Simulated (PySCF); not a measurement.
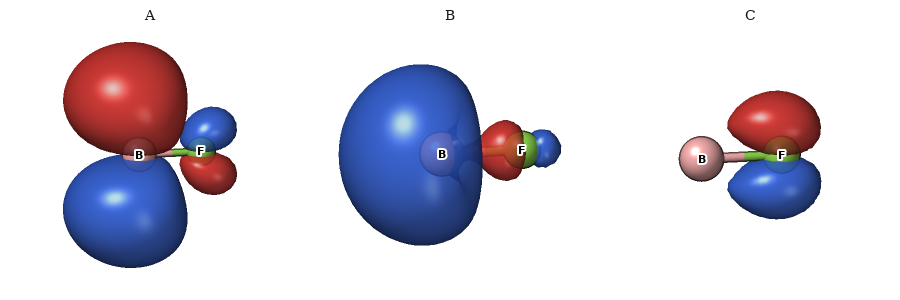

The picture shows: BF. Three frontier orbitals, each drawn at the value that holds 80 % of its norm (blue and red are the two phases), in no order; of a degenerate pair one member is drawn.

Level of theory: PBE0/def2-TZVPPD, non-relativistic Hamiltonian with scalar-relativistic core potentials where named, at a bond length of 1.265 Å (PySCF 2.14.0).

### Label each orbital by symmetry, say whether it is occupied, and order them by energy.

Orbital C: π, occupied, −14.94 eV; mainly on F (90 %).
Orbital B: σ, occupied, −8.04 eV; mainly on B (95 %).
Orbital A: π, empty, −1.07 eV; mainly on B (95 %).
